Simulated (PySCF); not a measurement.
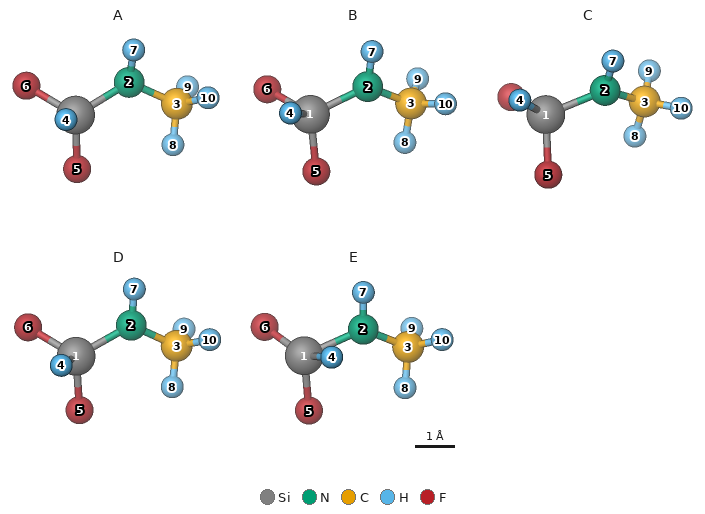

5 geometries from one relaxation of CH$_{5}$F$_{2}$NSi (started from a transition state, displaced along its imaginary mode), in shuffled order. Style: ball-and-stick. Shown at a tilt.

Computed with PySCF 2.14.0, RKS PBE0-D4/def2-TZVP, density fitting. 

### Order the frames from highest to lowest energy.

E, A, D, B, C. They are steps 0, 3, 8, 27, 49, at +229.9 kJ/mol, +13.7 kJ/mol, +6.61 kJ/mol, +3.18 kJ/mol relative to the last. Over 49 geometry steps the energy falls by 229.9 kJ/mol. The atom that moves furthest after the best rigid fit is H4 (1.29 Å). By element the largest moves are H 1.29 Å, F 0.72 Å, N 0.23 Å, C 0.22 Å, Si 0.19 Å. Some distances before and after: Si1–H4 1.536 → 1.471 Å, Si1–F5 1.641 → 1.589 Å, N2–C3 1.426 → 1.450 Å, Si1–N2 1.702 → 1.681 Å. Bond angles that change, for instance: N2–Si1–H4 67.2° → 110.2°, H4–Si1–F6 147.2° → 108.2°, Si1–N2–H7 112.4° → 118.0°. Among other motions, groups turn about Si1–N2 by about 50°.

Time and hardware: the PBE0-D4/def2-TZVP run behind this (10 atoms in its input) took 23 min (wall time) on 4 threads of Intel Xeon at 2.5 GHz. The host was shared, so the time is rough.
